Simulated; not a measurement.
# SnPb2O3: properties of a relaxed candidate

Aim: for this structure of SnPb2O3, get its elastic tensor and locate the band edges and the effective masses.

Method: DFT PBE, scalar-relativistic, plane waves, PAW.

1 further run of the same task is left out (set aside as unsound or not needed). Runs told in other sessions of the task aren't counted.

### Step 1. The starting structure

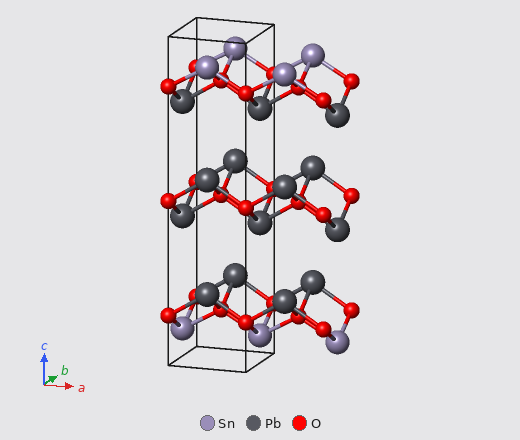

Start, viewed slightly off an axis; tin purple, lead dark grey, oxygen red. 2×1×1 cells are drawn. Atoms on the faces are drawn again on the opposite ones.

Structure file:

```
Sn Pb O
1.0
     3.98539    0.00000    0.00000
     0.00000    3.98539    0.00000
     0.00000    0.00000   16.39074
Sn Pb O
2 4 6
Direct
  0.50000 0.00000 0.91636
  0.00000 0.50000 0.08364
  0.50000 0.00000 0.22628
  0.50000 0.00000 0.57425
  0.00000 0.50000 0.42575
  0.00000 0.50000 0.77372
  0.50000 0.50000 0.84831
  0.50000 0.50000 0.15169
  0.50000 0.50000 0.50000
  0.00000 0.00000 0.84831
  0.00000 0.00000 0.15169
  0.00000 0.00000 0.50000
```

It is the end of an earlier relaxation with the same method, from a generated guess; it is a trial structure. At a tolerance of 0.02 Å it has space group P4/nmm (No. 129); it has 21.70 Å³/atom, an uncorrected energy of -1.14 eV/atom over the elements and, on its mesh, gap 1.22 eV.

### Step 2. Elastic constants, atoms relaxed

input.yaml

```yaml
crystal:
  lattice:
    - [3.985134876, 0.0, 0.0]
    - [0.0, 3.985134876, 0.0]
    - [0.0, 0.0, 16.4422199084]
  atoms:
    - { symbol: Sn, position: [0.5, 0.0, 0.9159900308] }
    - { symbol: Sn, position: [0.0, 0.5, 0.0840099692] }
    - { symbol: Pb, position: [0.5, 0.0, 0.2262241498] }
    - { symbol: Pb, position: [0.5, 0.0, 0.5740450584] }
    - { symbol: Pb, position: [0.0, 0.5, 0.4259549416] }
    - { symbol: Pb, position: [0.0, 0.5, 0.7737758502] }
    - { symbol: O, position: [0.5, 0.5, 0.8481484937] }
    - { symbol: O, position: [0.5, 0.5, 0.1518515063] }
    - { symbol: O, position: [0.5, 0.5, 0.5] }
    - { symbol: O, position: [0.0, 0.0, 0.8481484937] }
    - { symbol: O, position: [0.0, 0.0, 0.1518515063] }
    - { symbol: O, position: [0.0, 0.0, 0.5] }
basis:
  ecutwfc: 420
kpoints:
  mp_grid: { grid: [8, 8, 2] }
hamiltonian:
  xc: pbe
scf:
  occupations: { method: fixed }
output:
  forces: true
  stress: true
  eigenvalues: true
elastic:
  mode: relaxed_ion
  stencil: two_point
```

Started as:

```bash
$ dft run input.yaml --threads 4 --pin off --max-ram 8192MiB --backend cpu --events-out ev --progress --plain --runs-dir out
```

The program printed:

```text
Warning: RAYON_NUM_THREADS=4 ignored (pool sized by the plan → 4); use --threads N
Engine: dft, aarch64-unknown-linux-gnu
Pseudopotentials: kind: paw
Pseudopotential: Sn, paw, valence charge 14, recommended cutoff 420 eV (normal), Sn.paw
Pseudopotential: Pb, paw, valence charge 14, recommended cutoff 420 eV (normal), Pb.paw
Pseudopotential: O, paw, valence charge 6, recommended cutoff 420 eV (normal), O.paw
Functional definition: PBE
  parameter kappa = 0.804
  parameter beta = 0.06672455060314922
  exchange = pbe_x(kappa = kappa, mu = beta*pi^2/3)
  correlation = pbe_c(beta = beta)
Crystal: 12 atoms, lattice volume = 261.124 Å³
Basis set: ecut = 420 eV, 5135 PW (Γ), exchange–correlation on 54×54×240 points (8 copies of the dense FFT grid, shifted against one another)
Bands: 72, of which v1, the nominal top of the filled ones, is band 60 counted from 1 (59 counted from 0)
Symmetry: 16 space group operations
Space group: P4/nmm (ITA 129), of the structure as read, at distance tolerance 6.4e-5 Å
k-points: 30 of 128
Non-local potential: Sn, projectors of the file, l = 0: 2, l = 1: 2, l = 2: 2, l = 3: 2
Non-local potential: Pb, projectors of the file, l = 0: 2, l = 1: 2, l = 2: 2, l = 3: 2
Non-local potential: O, projectors of the file, l = 0: 2, l = 1: 2, l = 2: 1
PAW form: soft (Blöchl's): semilocal exchange-correlation on the pseudo side does not see the compensation charge
PAW one-centre angular grid: Sn, 590 points (default); XC on 64 Gauss nodes
PAW one-centre angular grid: Pb, 590 points (default); XC on 64 Gauss nodes
PAW one-centre angular grid: O, 110 points (default); XC on 64 Gauss nodes
Initial density: superposition of atomic densities (neutral atoms: chi_scale 0, normalization atom), corrected by the library's trained network
Initial wavefunctions: pseudopotential atomic-orbital guess
Functional: x = pbe(κ = 0.804, μ = 0.2195149727645171), c = pbe(β = 0.06672455060314922)
SCF iter   1: F=—  HF=-63077.603953 eV  |F-HF|=—  |Δ(HF+E_count)|=         —  Δρ=1.94e-3  dr2=4.21e-2  ethr=1.77e-3  ⟨swp⟩=4.9  Hψ=8219  notcnv=0  defer=270
preconditioner: auto → Resta (q_TF=auto, 2.397 Å⁻¹)  ε∞=3.5  [insulator: Δε(μ)=1.329 eV  Ē_g=15.951 eV  n_scr=68 (ndim 8)  ℏωp=25.2 eV  f_vac=0.106  ε∞_Penn≈3.5]
SCF iter   2: F=—  HF=-63077.596988 eV  |F-HF|=—  |Δ(HF+E_count)|=   6.96e-3  Δρ=1.35e-3  dr2=4.71e-3  ethr=3.51e-5  ⟨swp⟩=2.6  Hψ=3004  notcnv=0  defer=298
SCF iter   3: F=—  HF=-63077.597120 eV  |F-HF|=—  |Δ(HF+E_count)|=   1.32e-4  Δρ=7.08e-4  dr2=1.38e-3  ethr=3.93e-6  ⟨swp⟩=2.1  Hψ=2668  notcnv=0  defer=300
SCF iter   4: F=—  HF=-63077.597200 eV  |F-HF|=—  |Δ(HF+E_count)|=   8.03e-5  Δρ=3.39e-4  dr2=3.07e-4  ethr=1.15e-6  ⟨swp⟩=2.0  Hψ=2761  notcnv=0  defer=300
SCF iter   5: F=—  HF=-63077.597260 eV  |F-HF|=—  |Δ(HF+E_count)|=   5.94e-5  Δρ=7.65e-5  dr2=2.23e-5  ethr=2.56e-7  ⟨swp⟩=2.0  Hψ=2648  notcnv=0  defer=245
SCF iter   6: F=—  HF=-63077.597250 eV  |F-HF|=—  |Δ(HF+E_count)|=   9.47e-6  Δρ=5.11e-5  dr2=8.96e-6  ethr=1.86e-8  ⟨swp⟩=2.0  Hψ=2881  notcnv=0  defer=201
SCF iter   7: F=—  HF=-63077.597432 eV  |F-HF|=—  |Δ(HF+E_count)|=   1.82e-4  Δρ=3.97e-5  dr2=4.59e-6  ethr=7.47e-9  ⟨swp⟩=2.3  Hψ=3544  notcnv=0  defer=186
SCF iter   8: F=—  HF=-63077.597432 eV  |F-HF|=—  |Δ(HF+E_count)|=   7.54e-8  Δρ=1.21e-5  dr2=4.91e-7  ethr=3.83e-9  ⟨swp⟩=2.0  Hψ=2463  notcnv=0  defer=186
SCF iter   9: F=—  HF=-63077.597432 eV  |F-HF|=—  |Δ(HF+E_count)|=   2.16e-7  Δρ=2.64e-6  dr2=2.76e-8  ethr=4.09e-10  ⟨swp⟩=2.0  Hψ=2690  notcnv=0  defer=186
SCF iter  10: F=—  HF=-63077.597432 eV  |F-HF|=—  |Δ(HF+E_count)|=   2.09e-8  Δρ=5.31e-7  dr2=1.09e-9  ethr=2.30e-11  ⟨swp⟩=2.1  Hψ=3485  notcnv=0  defer=186
SCF iter  11: F=—  HF=-63077.597432 eV  |F-HF|=—  |Δ(HF+E_count)|=   1.17e-9  Δρ=1.77e-7  dr2=1.16e-10  ethr=9.11e-13 (applied; sched 1.00e-12)  ⟨swp⟩=2.0  Hψ=3779  notcnv=0  defer=186
SCF iter  12: F=—  HF=-63077.597432 eV  |F-HF|=—  |Δ(HF+E_count)|=  6.55e-11  Δρ=4.47e-8  dr2=9.47e-12  ethr=9.66e-14 (applied; sched 1.00e-12)  ⟨swp⟩=2.0  Hψ=3779  notcnv=0  defer=186
SCF iter  13: F=—  HF=-63077.597432 eV  |F-HF|=—  |Δ(HF+E_count)|=  1.46e-11  Δρ=3.67e-8  dr2=3.53e-12  ethr=7.89e-15 (applied; sched 1.00e-12)  ⟨swp⟩=2.0  Hψ=3713  notcnv=0  defer=186
SCF iter  14: F=—  HF=-63077.597432 eV  |F-HF|=—  |Δ(HF+E_count)|=  7.28e-12  Δρ=1.58e-8  dr2=6.69e-13  ethr=2.94e-15 (applied; sched 1.00e-12)  ⟨swp⟩=2.0  Hψ=3408  notcnv=0  defer=186
SCF iter  15: F=-63077.597432 eV  HF=-63077.597432 eV  |F-HF|=1.46e-11  |Δ(HF+E_count)|=  2.18e-11  Δρ=5.58e-9  dr2=8.87e-14  ethr=1.00e-12  ⟨swp⟩=11.8  Hψ=11573  notcnv=0
SCF 1 converged in 15 iterations: F = -63077.597432 eV  dr2 = 8.87e-14
relax step   1: F+E_penalty+E_count = -63077.59743246 eV  Δ(F+E_penalty+E_count) = +0.000e0 eV  max|allowed force component| = 2.088e-4 eV/Å  Δτ_max = 0.0000 Å  (15 SCF iters, accepted)
[... from here on, the SCF cycles and remarks between the steps are left out, and one step in 2 is shown ...]
relax step   2: F+E_penalty+E_count = -63077.59743246 eV  Δ(F+E_penalty+E_count) = +6.985e-10 eV  max|allowed force component| = 2.247e-4 eV/Å  Δτ_max = 0.0000 Å  (11 SCF iters, rejected (line search))
relax step   1: F+E_penalty+E_count = -63077.59690490 eV  Δ(F+E_penalty+E_count) = +0.000e0 eV  max|allowed force component| = 2.317e-2 eV/Å  Δτ_max = 0.0000 Å  (15 SCF iters, accepted)
relax step   3: F+E_penalty+E_count = -63077.59707256 eV  Δ(F+E_penalty+E_count) = -2.782e-5 eV  max|allowed force component| = 4.565e-3 eV/Å  Δτ_max = 0.0010 Å  (11 SCF iters, accepted)
relax step   5: F+E_penalty+E_count = -63077.59707933 eV  Δ(F+E_penalty+E_count) = -1.299e-8 eV  max|allowed force component| = 4.876e-5 eV/Å  Δτ_max = 0.0000 Å  (8 SCF iters, accepted)
relax step   2: F+E_penalty+E_count = -63077.59731169 eV  Δ(F+E_penalty+E_count) = -1.686e-4 eV  max|allowed force component| = 2.770e-3 eV/Å  Δτ_max = 0.0031 Å  (12 SCF iters, accepted)
relax step   4: F+E_penalty+E_count = -63077.59731466 eV  Δ(F+E_penalty+E_count) = -1.191e-6 eV  max|allowed force component| = 3.472e-4 eV/Å  Δτ_max = 0.0012 Å  (13 SCF iters, accepted)
relax step   6: F+E_penalty+E_count = -63077.59731469 eV  Δ(F+E_penalty+E_count) = -3.682e-9 eV  max|allowed force component| = 1.861e-6 eV/Å  Δτ_max = 0.0000 Å  (8 SCF iters, accepted)
relax step   2: F+E_penalty+E_count = -63077.59727915 eV  Δ(F+E_penalty+E_count) = -1.991e-4 eV  max|allowed force component| = 1.902e-2 eV/Å  Δτ_max = 0.0081 Å  (12 SCF iters, accepted)
relax step   4: F+E_penalty+E_count = -63077.59731634 eV  Δ(F+E_penalty+E_count) = -6.807e-8 eV  max|allowed force component| = 7.060e-4 eV/Å  Δτ_max = 0.0009 Å  (11 SCF iters, accepted)
relax step   1: F+E_penalty+E_count = -63077.59737518 eV  Δ(F+E_penalty+E_count) = +0.000e0 eV  max|allowed force component| = 3.706e-2 eV/Å  Δτ_max = 0.0000 Å  (14 SCF iters, accepted)
relax step   3: F+E_penalty+E_count = -63077.59761149 eV  Δ(F+E_penalty+E_count) = -2.514e-8 eV  max|allowed force component| = 4.782e-5 eV/Å  Δτ_max = 0.0001 Å  (9 SCF iters, accepted)
relax step   2: F+E_penalty+E_count = -63077.59742969 eV  Δ(F+E_penalty+E_count) = -3.600e-5 eV  max|allowed force component| = 1.118e-2 eV/Å  Δτ_max = 0.0043 Å  (12 SCF iters, accepted)
relax step   4: F+E_penalty+E_count = -63077.59747076 eV  Δ(F+E_penalty+E_count) = -1.100e-5 eV  max|allowed force component| = 2.456e-3 eV/Å  Δτ_max = 0.0020 Å  (12 SCF iters, accepted)
relax step   6: F+E_penalty+E_count = -63077.59747256 eV  Δ(F+E_penalty+E_count) = -2.101e-8 eV  max|allowed force component| = 6.513e-5 eV/Å  Δτ_max = 0.0001 Å  (9 SCF iters, accepted)
relax step   8: F+E_penalty+E_count = -63077.59747256 eV  Δ(F+E_penalty+E_count) = -1.033e-9 eV  max|allowed force component| = 4.239e-5 eV/Å  Δτ_max = 0.0000 Å  (8 SCF iters, accepted)
relax step   2: F+E_penalty+E_count = -63077.59746815 eV  Δ(F+E_penalty+E_count) = -7.446e-5 eV  max|allowed force component| = 2.858e-3 eV/Å  Δτ_max = 0.0046 Å  (12 SCF iters, accepted)
relax step   4: F+E_penalty+E_count = -63077.59747173 eV  Δ(F+E_penalty+E_count) = -3.584e-6 eV  max|allowed force component| = 1.392e-3 eV/Å  Δτ_max = 0.0007 Å  (11 SCF iters, accepted)
relax step   6: F+E_penalty+E_count = -63077.59747256 eV  Δ(F+E_penalty+E_count) = -1.615e-8 eV  max|allowed force component| = 1.092e-5 eV/Å  Δτ_max = 0.0001 Å  (8 SCF iters, accepted)
relax step   1: F+E_penalty+E_count = -63077.59725309 eV  Δ(F+E_penalty+E_count) = +0.000e0 eV  max|allowed force component| = 2.432e-5 eV/Å  Δτ_max = 0.0000 Å  (11 SCF iters, accepted)
[... 7 lines left out ...]
SCF 47 converged in 6 iterations: F = -63077.597253 eV  dr2 = 3.90e-14
SCF converged after 10 iterations
Free energy (F): -63077.597432 eV
Harris-Foulkes:  -63077.597432 eV  (|F-HF|=7.28e-12)
Internal energy: -63077.597432 eV  (E = F + TS)
E sigma→0 (E₀):  -63077.597432 eV
Fermi energy:    7.445454 eV
--- Per-component energies (eV) ---
  E_band       = -572.701551
  E_kinetic    = 2571.974575
  E_local      = -10594.806493  (includes V_loc(G=0)·N_el)
  E_nonlocal   = 1627.596408
  E_hartree    = 4684.791608
  E_xc         = -2087.945211
  E_vxc        = -1282.481359  (∫ρ·V_xc dr)
  E_paw        = -50844.349080  (= ΣΔE_a)
  E_vpaw       = -2264.582280  (= ΣTr[D̂ρ^β])
  E_aug_tail   = 0.014384  (compensation charges beyond the density's cutoff)
  E_ewald      = -8434.873622
  E_smearing   = -0.000000  (= −TS)
  E_closure    = 0.000000  (closes the sum)
  Σ components = -63077.597432   (vs F -63077.597432, Δ=0.00e0)
--- Forces (eV/Å), atoms counted from 1 ---
  atom   1  Sn     0.00000000     0.00000000     0.00003905
  atom   2  Sn     0.00000000     0.00000000    -0.00003905
  atom   3  Pb     0.00000000     0.00000000    -0.00000050
  atom   4  Pb    -0.00000000     0.00000000    -0.00000377
  atom   5  Pb     0.00000000     0.00000000     0.00000377
  atom   6  Pb     0.00000000     0.00000000     0.00000050
  atom   7  O      0.00000000     0.00000000    -0.00001799
  atom   8  O      0.00000000     0.00000000     0.00001799
  atom   9  O      0.00000000     0.00000000    -0.00000000
  atom  10  O      0.00000000     0.00000000    -0.00001799
  atom  11  O      0.00000000     0.00000000     0.00001799
  atom  12  O      0.00000000     0.00000000     0.00000000
  max |Σ_I F_I| component: 2.22e-16 eV/Å
--- Stress (GPa, compression-positive) ---
        0.002471       0.000000       0.000000
        0.000000       0.002471       0.000000
        0.000000       0.000000       0.006492
  P = ⅓ Tr σ = 0.0038 GPa (0.038 kbar)
--- Band table (eV; the first three rows and the last of 30) ---
[... 4 lines left out ...]
--- Elastic constants: 4 strain directions × 2 members + reference (group order 16) ---
  dense FFT box of the reference and of every strained cell: 27×27×120
  strains applied: 11, 33, 23, 12; error gains: componentwise 1.00 (the most a stress slope's error grows in a printed constant), spectral 1.41 (1 for all six strains in a standard setting)
  reference relaxed by the batch: 3 steps; max|allowed force component| 2.09e-4 eV/Å at the deck's positions, 3.90e-5 at the last accepted step, 3.91e-5 by the solve of record
  largest displacement 1.7e-5 Å; the constants are those of the deck's cell at these positions:
  atoms:
    - { symbol: Sn, position: [0.5, 4.916162971469975e-39, 0.9159906262651123] }
    - { symbol: Sn, position: [3.834607117746581e-38, 0.5, 0.08400937373488765] }
    - { symbol: Pb, position: [0.5, -6.882628160057966e-39, 0.22622412569148065] }
    - { symbol: Pb, position: [0.5, 7.86586075435196e-39, 0.5740452736397829] }
    - { symbol: Pb, position: [-5.309456009187573e-38, 0.5, 0.4259547263602171] }
    - { symbol: Pb, position: [8.849093348645956e-39, 0.5, 0.7737758743085192] }
    - { symbol: O, position: [0.5, 0.5, 0.848149515591789] }
    - { symbol: O, position: [0.5, 0.5, 0.15185048440821097] }
    - { symbol: O, position: [0.5, 0.5, 0.5] }
    - { symbol: O, position: [2.6547280045937865e-38, -6.882628160057966e-39, 0.848149515591789] }
    - { symbol: O, position: [2.949697782881985e-39, -9.83232594293995e-40, 0.15185048440821097] }
    - { symbol: O, position: [-2.6547280045937865e-38, -9.83232594293995e-39, 0.5] }
  C = ∂σ_k/∂η_j (tension-positive GPa; Voigt order 11 22 33 23 13 12):
        60.239     56.080      4.768      0.000      0.000     -0.000
        56.080     60.239      4.768      0.000      0.000     -0.000
         4.832      4.832      8.855      0.000      0.000     -0.000
         0.000      0.000      0.000      6.877      0.000      0.000
         0.000      0.000      0.000      0.000      6.877      0.000
        -0.000     -0.000      0.000      0.000      0.000     55.561
  reference stress σ⁰ (GPa):     -0.002     -0.002     -0.006     -0.000     -0.000     -0.000
  C* (energy form; C + prestress term) asymmetry max|C*_kj − C*_jk| = 5.963e-2 GPa — a small one proves nothing (zero by symmetry where the batch's group is 432, −43m or m−3m); a large one is finite-difference/SCF noise where every solve meets its electron count
  moduli (Voigt/Reuss/Hill, GPa): K = 28.97/8.57/18.77   G = 18.11/5.17/11.64   E = 28.94   ν = 0.243
  mechanically stable: yes (min eigenvalue of sym C = 4.16 GPa)
  strain η (Voigt 11):  stress-route row diagonal C_11 = 60.24 GPa, energy-path curvature d²(F+E_count+ΔE)/dδ²/Ω₀ = 60.35 GPa
         δ    σ_11 (GPa)             F (eV)   n_scf  n_hpsi   n_pw
    -2.000e-3      -0.1236      -63077.5970793       7   50032   5135   relax 5 steps, max|allowed force component| 4.88e-5 eV/Å
     2.000e-3       0.1174      -63077.5973147       8   50514   5152   relax 6 steps, max|allowed force component| 1.86e-6 eV/Å
  strain η (Voigt 33):  stress-route row diagonal C_33 = 8.85 GPa, energy-path curvature d²(F+E_count+ΔE)/dδ²/Ω₀ = 8.70 GPa
         δ    σ_33 (GPa)             F (eV)   n_scf  n_hpsi   n_pw
    -2.000e-3      -0.0246      -63077.5973165       7   30589   5135   relax 5 steps, max|allowed force component| 2.61e-5 eV/Å
     2.000e-3       0.0109      -63077.5976115       6   28476   5156   relax 3 steps, max|allowed force component| 4.78e-5 eV/Å
  strain η (Voigt 23):  stress-route row diagonal C_44 = 6.88 GPa, energy-path curvature d²(F+E_count+ΔE)/dδ²/Ω₀ = 6.96 GPa
         δ    σ_23 (GPa)             F (eV)   n_scf  n_hpsi   n_pw
    -2.000e-3      -0.0138      -63077.5974726       7   50624   5138   relax 8 steps, max|allowed force component| 4.24e-5 eV/Å
     2.000e-3       0.0138      -63077.5974726       6   47204   5138   relax 6 steps, max|allowed force component| 1.09e-5 eV/Å
  strain η (Voigt 12):  stress-route row diagonal C_66 = 55.56 GPa, energy-path curvature d²(F+E_count+ΔE)/dδ²/Ω₀ = 55.82 GPa
         δ    σ_12 (GPa)             F (eV)   n_scf  n_hpsi   n_pw
    -2.000e-3      -0.1111      -63077.5972531       6   39829   5142   relax 1 steps, max|allowed force component| 2.43e-5 eV/Å
     2.000e-3       0.1111      -63077.5972531       6   39813   5142   relax 1 steps, max|allowed force component| 2.43e-5 eV/Å
```

It took 9.1 min on 4 threads of Arm Neoverse V2, shared host; peak memory 1.3 GiB.

What follows for a polycrystal (Hill averages; density 7.391 g/cm³):

| quantity | value |
| --- | --- |
| bulk modulus B | 18.8 GPa |
| shear modulus G | 11.6 GPa |
| B/G | 1.61 |
| universal anisotropy index | 14.88 |
| sound speeds v_l, v_t | 2154, 1255 m/s |
| Debye temperature Θ | 148 K |

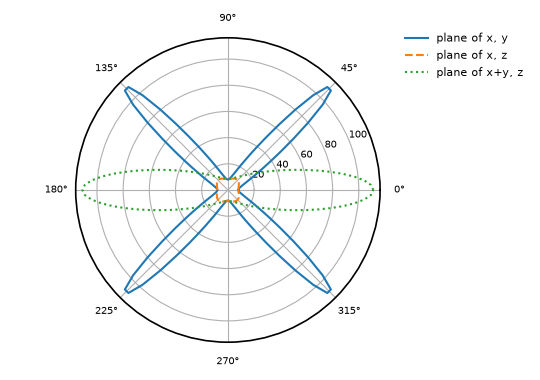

Young's modulus (GPa, as the radius) by direction in planes through the Cartesian axes; the angle runs from the first direction named to the second, and planes that repeat another are left out.

### Step 3. Band edges anywhere in the zone

input.yaml

```yaml
crystal:
  lattice:
    - [3.9853942, 0.0, 0.0]
    - [0.0, 3.9853942, 0.0]
    - [0.0, 0.0, 16.3907388]
  atoms:
    - { symbol: Sn, position: [0.5, 0.0, 0.916363] }
    - { symbol: Sn, position: [0.0, 0.5, 0.083637] }
    - { symbol: Pb, position: [0.5, 0.0, 0.226279] }
    - { symbol: Pb, position: [0.5, 0.0, 0.574254] }
    - { symbol: Pb, position: [0.0, 0.5, 0.425746] }
    - { symbol: Pb, position: [0.0, 0.5, 0.773721] }
    - { symbol: O, position: [0.5, 0.5, 0.848313] }
    - { symbol: O, position: [0.5, 0.5, 0.151687] }
    - { symbol: O, position: [0.5, 0.5, 0.5] }
    - { symbol: O, position: [0.0, 0.0, 0.848313] }
    - { symbol: O, position: [0.0, 0.0, 0.151687] }
    - { symbol: O, position: [0.0, 0.0, 0.5] }
basis:
  ecutwfc: 420
kpoints:
  mp_grid: { grid: [8, 8, 2] }
  band_path: { path: [VBM, CBM], npoints: 2 }
hamiltonian:
  xc: pbe
scf:
  occupations: { method: gaussian, width: 0.02 }
output:
  forces: false
  stress: false
  eigenvalues: true
checkpoint:
  read: start.run
  write: ck
  compress: false
  write_wavefunctions: false
  write_every: 100000
```

Started as:

```bash
$ dft run input.yaml --threads 4 --pin off --max-ram 8192MiB --backend cpu --events-out ev --progress --plain --runs-dir out
```

The program printed (excerpt; [...] marks lines left out):

```text
[...]
SCF converged after 3 iterations
Free energy (F): -63077.597216 eV
[...]
E sigma→0 (E₀):  -63077.597216 eV
Fermi energy:    8.092842 eV
[...]
--- Band table (eV; the first three rows and the last of 30) ---
[...]
```

It took 31 s on 4 threads of Arm Neoverse V2, shared host; peak memory 0.91 GiB.

start.run is the saved state of the run that this one goes on from.

[end of part 1 of 2]
